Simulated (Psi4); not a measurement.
# GeH4O2 (SMILES [OH][GeH2][OH]): TPSS/cc-pVDZ

Aim: the energy change on altering one bond length of GeH4O2 at TPSS/cc-pVDZ, from 2 runs. 

The results are computed with Psi4 1.11.

## Step 1: The structure to begin with

The species is GeH4O2 (7 atoms), meant as a singlet with charge 0. SMILES: `[OH][GeH2][OH]`. The coordinates come from a PBE0-D4/def2-TZVP relaxation. This is one conformer, not always the lowest.

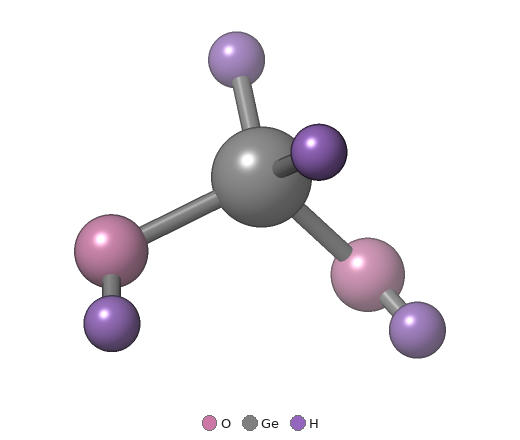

Viewed from a chosen angle; oxygen pink, germanium grey, hydrogen purple.

## Step 2: Energy and forces at TPSS/cc-pVDZ

Input file geh4o2.xyz:

```xyz
7
GeH4O2
O     -1.491300    -0.416000    -0.173900
Ge     0.023500     0.377000     0.305300
O      1.347400    -0.798900     0.400600
H     -1.634900    -0.418700    -1.122100
H      0.363400     1.460500    -0.739100
H     -0.172500     0.863100     1.737300
H      1.625600    -1.135200    -0.453800
```

Input file run_ase.py:

```python
import numpy as np
from ase.calculators.psi4 import Psi4
from ase.io import read

a = read('geh4o2.xyz')
calc = Psi4(atoms=a, method='tpss', basis='cc-pVDZ', memory='2200MB', num_threads=1, charge=0, multiplicity=1, label='psi4-calc')
calc.psi4.set_options({'puream': True, 'e_convergence': 1e-09, 'd_convergence': 1e-08, 'scf_type': 'pk', 'dft_radial_points': 99, 'dft_spherical_points': 590})
a.calc = calc

forces = a.get_forces()
print(f'energy: {a.get_potential_energy():.6f} eV')
print('forces / eV A^-1')
print(np.round(forces, 5))
```

Launch:

```sh
$ python run_ase.py
```

psi4-calc.dat:

```text
[...]
  Running in c1 symmetry.
[...]
  Nuclear repulsion =  219.679499594560724
[...]
  Multiplicity = 1
[...]
  Nalpha       = 26
  Nbeta        = 26
[...]
    Number of basis functions: 75
[...]
   @RKS iter   1: -2229.10584182552338   -2.75405e+00   1.70577e-02 ADIIS/DIIS
[...]
   @RKS iter  11: -2229.85124875906877   -9.09495e-12   4.42555e-09 DIIS
[...]
    Orbital Energies [Eh]
    ---------------------
    Doubly Occupied:
       1A   -397.770486     2A    -49.346566     3A    -43.885160
       4A    -43.885033     5A    -43.884669     6A    -18.892445
       7A    -18.891646     8A     -6.071407     9A     -4.259419
      10A     -4.258378    11A     -4.256340    12A     -1.137066
      13A     -1.133121    14A     -1.128412    15A     -1.127529
      16A     -1.127382    17A     -0.922078    18A     -0.903530
      19A     -0.527427    20A     -0.437348    21A     -0.403871
      22A     -0.337968    23A     -0.298598    24A     -0.295006
      25A     -0.256053    26A     -0.249342
[...]
  @RKS Final Energy: -2229.85124875906877
   => Energetics <=
    Nuclear Repulsion Energy =            219.6794995945607241
    One-Electron Energy =               -3541.3529885222869780
    Two-Electron Energy =                1189.5720287166807339
    DFT Exchange-Correlation Energy =     -97.7497885480236022
    Empirical Dispersion Energy =           0.0000000000000000
    VV10 Nonlocal Energy =                  0.0000000000000000
    Total Energy =                      -2229.8512487590687670
[...]
 Multipole Moments:
 ------------------------------------------------------------------------------------
     Multipole            Electronic (a.u.)      Nuclear  (a.u.)        Total (a.u.)
 ------------------------------------------------------------------------------------
 L = 1.  Multiply by 2.5417464519 to convert [e a0] to [Debye]
 Dipole X            :          0.1831919           -0.0702225            0.1129695
 Dipole Y            :          2.5964992           -2.3478850            0.2486143
 Dipole Z            :          1.1646410           -2.0944336           -0.9297926
 Magnitude           :                                                    0.9690642
[...]
  -Total Gradient:
     Atom            X                  Y                   Z
    ------   -----------------  -----------------  -----------------
       1        0.013633331817     0.007274262577    -0.013876153364
       2       -0.001639181549    -0.013369135013     0.001983830811
       3       -0.008884813309     0.005506092739    -0.018312555668
       4        0.001199109529    -0.000499814614     0.016140710389
       5       -0.000751727259    -0.003609857282     0.001503049854
       6        0.000149168092    -0.000077076468    -0.002273214000
       7       -0.003696809516     0.004768115001     0.014818854950
[...]
```

On the terminal:

```text
energy: -60677.343107 eV
forces / eV A^-1
[[-0.70105 -0.37406  0.71354]
 [ 0.08429  0.68747 -0.10201]
 [ 0.45688 -0.28313  0.94167]
 [-0.06166  0.0257  -0.82999]
 [ 0.03866  0.18563 -0.07729]
 [-0.00767  0.00396  0.11689]
 [ 0.1901  -0.24519 -0.76202]]
```

It took 44 s on 1 thread of AMD EPYC 9R45 (Zen 5), shared host; peak memory 1.5 GiB.

## Step 3: The distorted shape: the energy at TPSS/cc-pVDZ

Input file input.dat:

```
memory 2.2 GB

molecule mol {
  0 1
  O     -1.376424    -0.413840     0.584632
  Ge     0.138376     0.379160     1.063832
  O      1.462276    -0.796740     1.159132
  H     -1.634900    -0.418700    -1.122100
  H      0.478276     1.462660     0.019432
  H     -0.057624     0.865260     2.495832
  H      1.740476    -1.133040     0.304732
  symmetry c1
  no_reorient
  no_com
}

set reference rks
set puream true
set e_convergence 1e-09
set d_convergence 1e-08
set scf_type pk
set dft_radial_points 99
set dft_spherical_points 590

energy("tpss/cc-pVDZ")
```

Launch:

```sh
$ psi4 input.dat output.dat -n 1
```

output.dat:

```text
[...]
  Running in c1 symmetry.
[...]
  Nuclear repulsion =  216.014853687931975
[...]
  Multiplicity = 1
[...]
  Nalpha       = 26
  Nbeta        = 26
[...]
    Number of basis functions: 75
[...]
   @RKS iter   1: -2228.84095730990794   -2.72035e+00   1.75070e-02 DIIS/ADIIS
[...]
   @RKS iter  13: -2229.72221418506069   -8.64020e-12   5.95399e-09 DIIS
[...]
    Orbital Energies [Eh]
    ---------------------
    Doubly Occupied:
       1A   -397.769647     2A    -49.345932     3A    -43.884510
       4A    -43.884330     5A    -43.884066     6A    -18.925879
       7A    -18.892252     8A     -6.070635     9A     -4.258631
      10A     -4.257553    11A     -4.255655    12A     -1.136183
      13A     -1.132330    14A     -1.127728    15A     -1.126795
      16A     -1.126633    17A     -0.914556    18A     -0.854559
      19A     -0.511206    20A     -0.413331    21A     -0.363799
      22A     -0.333538    23A     -0.294701    24A     -0.290884
      25A     -0.252448    26A     -0.244187
[...]
  @RKS Final Energy: -2229.72221418506069
   => Energetics <=
    Nuclear Repulsion Energy =            216.0148536879319749
    One-Electron Energy =               -3534.1638340981057809
    Two-Electron Energy =                1185.9842843917135724
    DFT Exchange-Correlation Energy =     -97.5575181666006159
    Empirical Dispersion Energy =           0.0000000000000000
    VV10 Nonlocal Energy =                  0.0000000000000000
    Total Energy =                      -2229.7222141850606931
[...]
 Multipole Moments:
 ------------------------------------------------------------------------------------
     Multipole            Electronic (a.u.)      Nuclear  (a.u.)        Total (a.u.)
 ------------------------------------------------------------------------------------
 L = 1.  Multiply by 2.5417464519 to convert [e a0] to [Debye]
 Dipole X            :        -10.4995174           10.6600887            0.1605713
 Dipole Y            :         -5.8166988            6.0937242            0.2770254
 Dipole Z            :        -94.8253888           93.9016855           -0.9237033
 Magnitude           :                                                    0.9776268
[...]
```

It took 32 s on 1 thread of AMD EPYC 9R45 (Zen 5), shared host; peak memory 1.4 GiB.

## Step 4: Summary of results

At TPSS/cc-pVDZ:

| quantity | value |
| --- | --- |
| first shape: total energy | -2229.85125 Eh |
| first shape: dipole moment | 2.46 D |
| first shape: HOMO energy | -6.78 eV |
| first shape: LUMO energy | 0.10 eV |
| first shape: HOMO–LUMO gap | 6.89 eV |
| first shape: largest force on an atom | 1.084 eV/Å |
| distorted shape: total energy | -2229.72221 Eh |
| distorted shape: dipole moment | 2.48 D |
| distorted shape: HOMO energy | -6.64 eV |
| distorted shape: LUMO energy | -4.51 eV |
| distorted shape: HOMO–LUMO gap | 2.14 eV |
| energy change with the O1–H4 bond stretched from 0.959 to 1.726 Å | 3.511 eV |

**Reading.** One bond (distorted shape) is far stretched, which a spin-restricted single reference describes badly; a broken-symmetry solution may lie lower. With the O1–H4 bond stretched from 0.959 to 1.726 Å the energy rises by 3.51 eV (339 kJ/mol). The first shape isn't relaxed at this level, so the change isn't measured from a minimum. A restricted reference can't describe the breaking bond well at this length. The largest force (first shape) is 1.08 eV/Å: the shape isn't a stationary point for this species at this level. With no_com the log's rotational constants are taken about the origin, not the centre of mass, so they aren't the molecule's.
